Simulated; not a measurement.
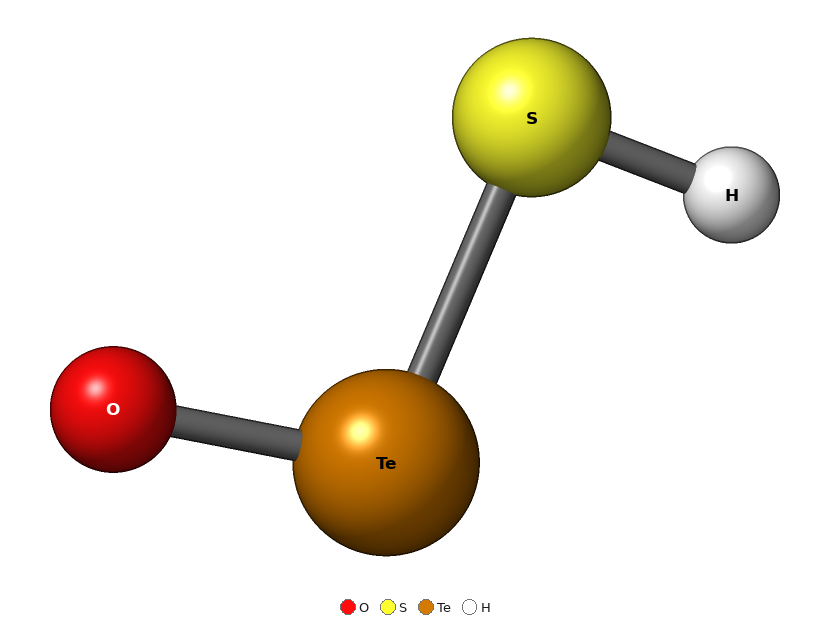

Source: calculation with the program.

Rendered structure (ball-and-stick style).

State: charge +1, singlet.

**What is the molecular formula?**

HOSTe(+), 4 atoms: 1 hydrogen, 1 oxygen, 1 sulfur and 1 tellurium.

**Which point group does it belong to?**

Cs.

**Count the bonded pairs by element.**

1 O–Te, 1 S–Te, 1 S–H. Sticks follow a distance rule.

**How many sets of symmetry-equivalent atoms are there?**

4: 1 O, 1 S, 1 Te, 1 H.

Run time: the PBE0-D4/def2-TZVP run behind this (4 atoms in its input) took 18 s on 2 threads of Arm Neoverse V1. The host was shared with other jobs. The program was a development build.
